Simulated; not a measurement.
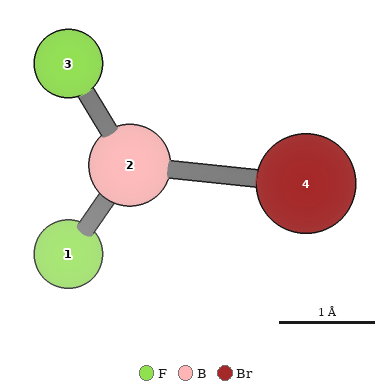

**Figure 1.** The structure as given in the input (ball-and-stick view, seen at an oblique angle; atoms are numbered from 1 in the order of the input). Bond lengths as drawn: B–Br 1.90 Å and B–F 1.31 Å.

## Geometry relaxation of BBrF₂

- system: BBrF₂
- method: HF/3-21G, RHF

The geometry comes from this level: PBE0-D4/def2-TZVP. Figures and captions count atoms from 1; the log counts them from 0 in places.

**Input**
```yaml
crystal:
  periodic: [false, false, false]
  atoms:
    - {symbol: F, position_ang: [-0.215650, -1.366490, -0.109870]}
    - {symbol: B, position_ang: [-0.127940, -0.063330, -0.022770]}
    - {symbol: F, position_ang: [-1.212420, 0.659630, -0.144250]}
    - {symbol: Br, position_ang: [1.556010, 0.770190, 0.276890]}
basis:
  gaussian: {orbitals: 3-21G.json}
relax: {f_tol: 0.002}
hamiltonian: {xc: hf}
output: {orbitals: {seedname: orbitals}}
```

Hardware: 1 thread of Arm Neoverse V2, 24 GiB of memory available, shared host.

Launch command:
```bash
dft run input.yaml --threads 1 --pin off --max-ram 3480MiB --events-out events.jsonl --progress --plain --runs-dir runs
```

**What the program printed**
```
The last accepted step is kept in runs//last_step.txt (removed where the run ends without a failure and the disk answers)
Functional definition: HF
  name "HF"
  exchange = exact_x
  correlation = 0
536 factors; integrals over basis functions are off by at most 2.4e-4 eV
mean field evaluation 1: about -75715.4219 eV, gradient 2.9e1 eV
mean field evaluation 2: about -75715.5377 eV, gradient 3.0e1 eV
mean field evaluation 4: about -75717.4559 eV, gradient 1.5e0 eV
mean field evaluation 8: about -75717.4744 eV, gradient 6.4e-2 eV
mean field -75717.47442588 eV, -2782.5658620037 hartree, gradient 2.8e-5 eV, S^2 0.000000; 0 other end points of the search recorded, 0 dependent functions left out
the calculation of the forces begins
reference -75717.47442588 eV, -2782.5658620037 hartree; 29, 29 occupied and 21, 21 virtual orbitals, 536 factors
relax step   1: F+E_penalty+E_count = -75717.47442588 eV  Δ(F+E_penalty+E_count) = +0.000e0 eV  max|allowed force component| = 1.334e0 eV/Å  Δτ_max = 0.0000 Å  (35 SCF iters, accepted)
these checks for a lower state are left out or cut short: starts, cluster_reference, orbital_swaps, neighbouring_geometries, increment
536 factors; integrals over basis functions are off by at most 2.4e-4 eV
mean field evaluation 16: about -75717.5086 eV, gradient 1.2e0 eV
mean field -75717.51131910 eV, -2782.5672178046 hartree, gradient 3.3e-6 eV, S^2 0.000000; 0 other end points of the search recorded, 0 dependent functions left out
the calculation of the forces begins
reference -75717.51131910 eV, -2782.5672178046 hartree; 29, 29 occupied and 21, 21 virtual orbitals, 536 factors
relax step   2: F+E_penalty+E_count = -75717.51131910 eV  Δ(F+E_penalty+E_count) = -3.689e-2 eV  max|allowed force component| = 3.061e-1 eV/Å  Δτ_max = 0.0233 Å  (36 SCF iters, accepted)
these checks for a lower state are left out or cut short: starts, cluster_reference, orbital_swaps, neighbouring_geometries, increment
536 factors; integrals over basis functions are off by at most 2.4e-4 eV
mean field evaluation 32: about -75717.5140 eV, gradient 3.3e-6 eV
mean field -75717.51398796 eV, -2782.5673158832 hartree, gradient 3.3e-6 eV, S^2 0.000000; 0 other end points of the search recorded, 0 dependent functions left out
the calculation of the forces begins
reference -75717.51398796 eV, -2782.5673158832 hartree; 29, 29 occupied and 21, 21 virtual orbitals, 536 factors
relax step   3: F+E_penalty+E_count = -75717.51398796 eV  Δ(F+E_penalty+E_count) = -2.669e-3 eV  max|allowed force component| = 6.013e-2 eV/Å  Δτ_max = 0.0081 Å  (36 SCF iters, accepted)
these checks for a lower state are left out or cut short: starts, cluster_reference, orbital_swaps, neighbouring_geometries, increment
536 factors; integrals over basis functions are off by at most 2.4e-4 eV
mean field -75717.51407326 eV, -2782.5673190179 hartree, gradient 3.3e-6 eV, S^2 0.000000; 0 other end points of the search recorded, 0 dependent functions left out
the calculation of the forces begins
reference -75717.51407326 eV, -2782.5673190179 hartree; 29, 29 occupied and 21, 21 virtual orbitals, 536 factors
relax step   4: F+E_penalty+E_count = -75717.51407326 eV  Δ(F+E_penalty+E_count) = -8.530e-5 eV  max|allowed force component| = 9.334e-3 eV/Å  Δτ_max = 0.0019 Å  (36 SCF iters, accepted)
these checks for a lower state are left out or cut short: starts, cluster_reference, orbital_swaps, neighbouring_geometries, increment
536 factors; integrals over basis functions are off by at most 2.4e-4 eV
mean field -75717.51407518 eV, -2782.5673190885 hartree, gradient 3.3e-6 eV, S^2 0.000000; 0 other end points of the search recorded, 0 dependent functions left out
the calculation of the forces begins
reference -75717.51407518 eV, -2782.5673190885 hartree; 29, 29 occupied and 21, 21 virtual orbitals, 536 factors
relax step   5: F+E_penalty+E_count = -75717.51407518 eV  Δ(F+E_penalty+E_count) = -1.924e-6 eV  max|allowed force component| = 4.171e-5 eV/Å  Δτ_max = 0.0003 Å  (36 SCF iters, accepted)
536 factors; integrals over basis functions are off by at most 2.4e-4 eV
mean field evaluation 64: about -75715.4967 eV, gradient 3.0e1 eV
```

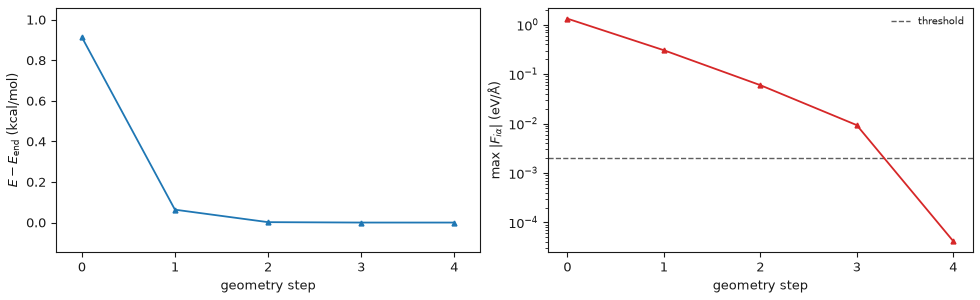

**Figure 2.** Progress of the relaxation, step by step (the first geometry is step 0 here and step 1 in the log).

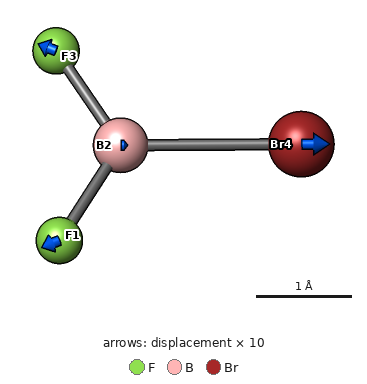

**Figure 3.** The starting structure with the displacements as blue arrows, magnified 10 times (ball-and-stick view, seen at a tilt). The two geometries are laid on each other by the best rigid fit. Over 4 geometry steps the energy falls by 0.91 kcal/mol. Largest force component: 1.3 eV/Å at the start, under 0.0001 eV/Å at the end. Br4 moves most after the best rigid fit: 0.031 Å. Largest moves by element: Br 0.031 Å, F 0.022 Å, B 0.008 Å. Distances before and after: B2–Br4 1.903 → 1.926 Å, B2–F3 1.309 → 1.331 Å. (Atoms are counted from 1 in the order of the input.)

```
mean field -75717.51407518 eV, -2782.5673190885 hartree, gradient 3.3e-6 eV, S^2 0.000000; 1 other end points of the search recorded, 0 dependent functions left out
the calculation of the forces begins
reference -75717.51407518 eV, -2782.5673190885 hartree; 29, 29 occupied and 21, 21 virtual orbitals, 536 factors
Total energy: -75717.51407518 eV, -2782.5673190885 hartree
Atom 0 at    -0.229311    -1.383142    -0.112895 Å, force     0.000013    -0.000042    -0.000005 eV/Å
Atom 1 at    -0.120483    -0.059639    -0.021446 Å, force     0.000001     0.000001     0.000012 eV/Å
Atom 2 at    -1.233907     0.658884    -0.147545 Å, force    -0.000025     0.000036    -0.000006 eV/Å
Atom 3 at     1.583701     0.783897     0.281885 Å, force     0.000011     0.000005    -0.000001 eV/Å
Dipole moment:     0.033394     0.016530     0.005943 e Å
```

**Trajectory as extended XYZ (Å, eV, eV/Å), 5 frames, from step=1 to step=5**
```
4
Properties=species:S:1:pos:R:3:forces:R:3 step=1 energy=-75717.47443
F    -0.2157   -1.3665   -0.1099   -0.2664  -1.3335  -0.1156
B    -0.1279   -0.0633   -0.0228    0.9366   0.4636   0.1667
F    -1.2124    0.6596   -0.1442   -1.2172   0.5992  -0.1484
Br    1.5560    0.7702    0.2769    0.5469   0.2707   0.0973
4
Properties=species:S:1:pos:R:3:forces:R:3 step=2 energy=-75717.51132
F    -0.2236   -1.3804   -0.1119   -0.1081  -0.3001  -0.0330
B    -0.1247   -0.0617   -0.0222    0.3061   0.1515   0.0539
F    -1.2283    0.6618   -0.1465   -0.3032   0.0965  -0.0398
Br    1.5766    0.7804    0.2806    0.1051   0.0520   0.0189
4
Properties=species:S:1:pos:R:3:forces:R:3 step=3 energy=-75717.51399
F    -0.2282   -1.3838   -0.1125   -0.0229  -0.0053  -0.0066
B    -0.1219   -0.0604   -0.0222    0.0601   0.0299   0.0184
F    -1.2337    0.6602   -0.1472   -0.0181  -0.0151  -0.0064
Br    1.5838    0.7840    0.2820   -0.0191  -0.0095  -0.0054
4
Properties=species:S:1:pos:R:3:forces:R:3 step=4 energy=-75717.51407
F    -0.2292   -1.3832   -0.1129   -0.0005   0.0049   0.0002
B    -0.1204   -0.0596   -0.0214   -0.0093  -0.0046  -0.0017
F    -1.2339    0.6590   -0.1475    0.0036  -0.0033   0.0003
Br    1.5835    0.7838    0.2818    0.0062   0.0031   0.0011
4
Properties=species:S:1:pos:R:3:forces:R:3 step=5 energy=-75717.51407
F    -0.2293   -1.3831   -0.1129    0.0000   0.0000   0.0000
B    -0.1205   -0.0596   -0.0214    0.0000   0.0000   0.0000
F    -1.2339    0.6589   -0.1475    0.0000   0.0000   0.0000
Br    1.5837    0.7839    0.2819    0.0000   0.0000   0.0000
```

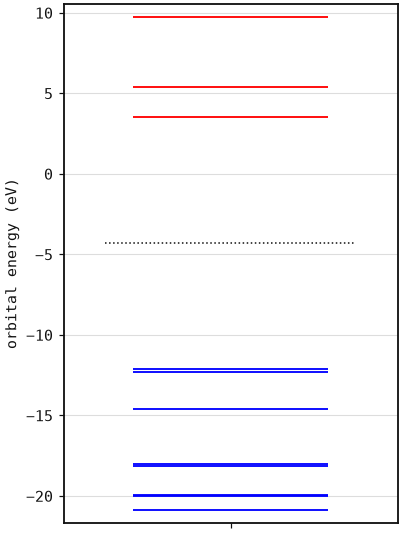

**Figure 4.** Orbital energies near the frontier; the dotted line parts filled from empty levels, and levels within 0.02 eV of each other stand side by side. Highest filled −12.10 eV, lowest empty 3.56 eV, 15.66 eV apart.

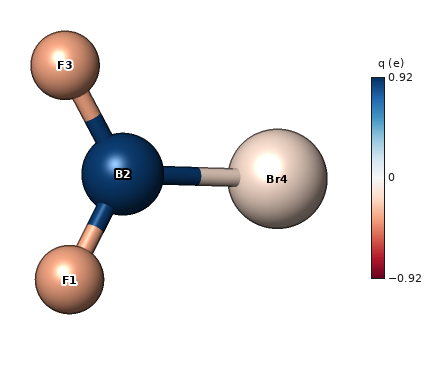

**Figure 5.** Mulliken charges, as the colour of each atom (ball-and-stick view, seen at a tilt; atoms are numbered from 1 in the order of the input). By element: F −0.36, B +0.87 and Br −0.15 e.

**Key numbers**

```json
{"quantity": "outcome", "value": "converged"}
{"quantity": "total energy", "value": "−2782.567319 hartree"}
{"quantity": "basis functions", "value": "50"}
{"quantity": "largest force", "value": "0.000 eV/Å"}
{"quantity": "SCF solution under orbital rotations", "value": "stable"}
{"quantity": "HOMO", "value": "−12.10 eV"}
{"quantity": "LUMO", "value": "3.56 eV"}
{"quantity": "dipole moment", "value": "0.18 D"}
{"quantity": "wall time", "value": "3.6 s"}
{"quantity": "peak memory", "value": "0.091 GiB"}
```
